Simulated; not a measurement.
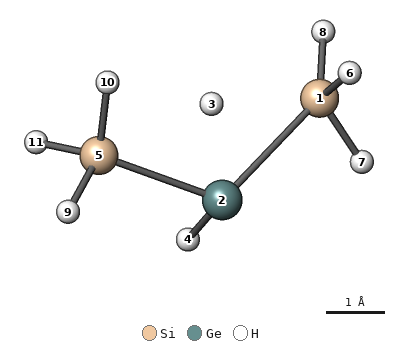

Starting structure of GeSi2H8. The picture is a ball-and-stick view, seen at a tilt.

The reaction that was planned forms Si1–H3 and breaks Si1–Ge2, Ge2–H3 (atoms numbered from 1 in input order).

All numbers below come from an electronic-structure code, RKS PBE0-D4/def2-SVP.

Input file:
```yaml
crystal:
  periodic: [false, false, false]
  atoms:
    - {symbol: Si, position_ang: [-1.108000, -1.790800, 0.680700]}
    - {symbol: Ge, position_ang: [-0.823900, 0.570600, -0.601800]}
    - {symbol: H, position_ang: [0.391000, -0.873200, 0.041300]}
    - {symbol: H, position_ang: [-0.389200, 0.007000, -2.034800]}
    - {symbol: Si, position_ang: [1.181600, 1.840400, -0.282300]}
    - {symbol: H, position_ang: [-1.596400, -1.124300, 1.884600]}
    - {symbol: H, position_ang: [-2.137100, -2.197800, -0.268300]}
    - {symbol: H, position_ang: [-0.392300, -3.005800, 1.102300]}
    - {symbol: H, position_ang: [0.937500, 3.233600, -0.692300]}
    - {symbol: H, position_ang: [1.528700, 1.906700, 1.146300]}
    - {symbol: H, position_ang: [2.408200, 1.433500, -0.975800]}
basis:
  gaussian: {orbitals: def2-SVP}
hamiltonian: {xc: pbe0, dispersion: d4}
relax: {f_tol: 0.08, max_steps: 120, escape_saddle: false, constraints: [{distance: [0, 2]}, {distance: [0, 1]}, {distance: [1, 2]}]}
```

Predict the outcome.

The optimiser took 3 steps. The atom that moves furthest after the best rigid fit is H8 (0.19 Å). Largest moves by element: H 0.19 Å, Ge 0.08 Å, Si 0.07 Å. Some distances before and after: Ge2–Si5 2.395 → 2.434 Å, Si1–H8 1.472 → 1.501 Å, Si1–H6 1.460 → 1.486 Å, Ge2–H4 1.600 → 1.579 Å. Bond angles that change, for instance: Ge2–Si1–H8 143.7° → 135.5°, Ge2–Si1–H6 91.6° → 96.9°, Ge2–Si5–H9 109.0° → 104.0°. The run took roughly 22 core-seconds on a shared host.

The structure at the end:

```xyz
11

Si   -1.1289   -1.7319    0.7034
Ge   -0.8246    0.5703   -0.6782
H     0.3704   -0.8874   -0.0292
H    -0.4165   -0.0217   -2.0834
Si    1.2150    1.8218   -0.2343
H    -1.6481   -1.1225    1.9549
H    -2.1684   -2.2021   -0.2500
H    -0.2470   -2.8955    1.0510
H     0.8929    3.2142   -0.6920
H     1.5178    1.8782    1.2291
H     2.4374    1.3767   -0.9713
```

The end point in the same view:

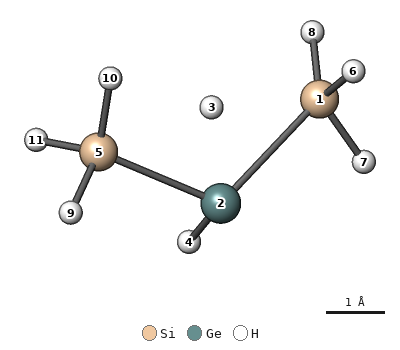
